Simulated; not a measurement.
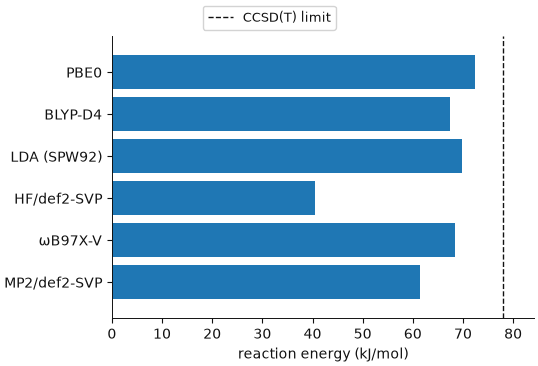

Electronic reaction energy of C₂H₁₀Si₂ (CC[SiH2][SiH3]) + AlHOF₂ ([OH][Al]([F])[F]) → C₂H₅AlF₂O (CC[O][Al]([F])[F]) + Si₂H₆ ([SiH3][SiH3]) (SMILES in brackets) at several levels (functionals in def2-TZVPP unless a basis is named), isolated molecules at PBE0-D4 triple-zeta geometries, minima by their frequencies, no zero-point or thermal terms. The line is frozen-core CCSD(T) at the basis limit (MP2 extrapolated from triple and quadruple zeta, plus CCSD(T) less MP2 in a smaller set). No dispersion term is added to PBE0. The distance of HF/def2-SVP and MP2/def2-SVP to the limit includes basis error.

Q: What do zero-point energy and temperature add?

A: Zero-point change −3.0 kJ/mol; at 298.15 K and 1 bar the CCSD(T) limit plus thermal terms gives an enthalpy of reaction of 75.1 and a free energy of 77.4 kJ/mol (harmonic PBE0-D4 modes, ideal gas).

Q: Which level comes closest to the line (CCSD(T) limit), and which misses most?

A: Closest PBE0 (72.5 kJ/mol), against 78.0 kJ/mol; farthest HF/def2-SVP (40.4 kJ/mol).

Note: one conformer of each flexible molecule.
